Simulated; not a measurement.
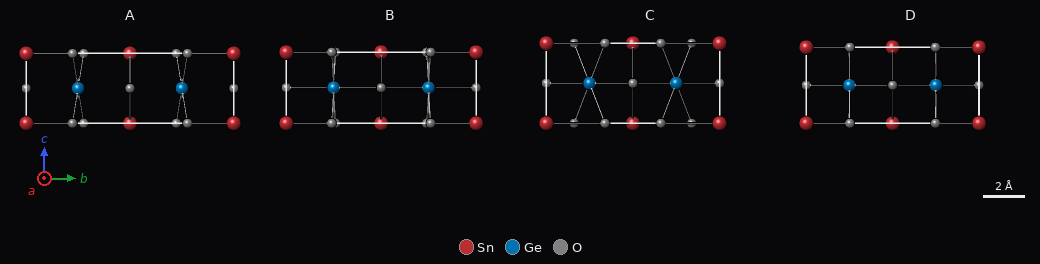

4 geometries from one relaxation of crystalline SnGe₂O₃ (built on the LaAl2Cu3-65 type type), in shuffled order. The picture is a ball-and-stick view of the conventional cell (2 times the calculation's cell), seen along the a axis. Lengths and directions refer to the drawn axes.

Theory: DFT, PBEsol, plane waves, PAW. Set-up: plane-wave cutoff 420 eV; k-point mesh 6 × 6 × 6; occupations fermi dirac; smearing width 0.03 eV; no spin polarisation; cell and atoms relaxed; force threshold 0.01 eV/Å; at most 120 steps.

**Order the frames from highest to lowest energy.**

C, D, B, A. They are steps 0, 4, 6, 23, at +295 meV per atom, +55.8 meV per atom, +21.6 meV per atom relative to the last. Over 18 accepted moves (23 points after the start) the energy falls by 295 meV per atom. Largest force component: 1.7 eV/Å at the start, 0.0017 eV/Å at the end. Pressure: −7.89 GPa at the start and 0.01 GPa at the end. The line search rejected the trial step at point 7 of the run. At 4 points the geometry stayed and the basis and grid were re-selected for the new cell (energy shift of 12.1 meV per atom at most each time). The largest moves relative to the cell, 1.18 Å, are those of O atoms. Ge and Sn stay in place. The volume changes by +9.1 %, with a 5.083 → 5.312 Å (+4.5 %), b 8.536 → 10.223 Å (+19.8 %), c 3.944 → 3.439 Å (−12.8 %). Among the contacts that change: O–Sn 2.890 → 3.882 Å, O–Sn 2.893 → 2.281 Å, Ge–O 2.484 → 2.880 Å, Ge–O 2.465 → 2.190 Å. The space group stays Cmmm (No. 65). The run took 96 s on 2 threads of Arm Neoverse V2, on a shared host, peak memory 0.47 GiB.
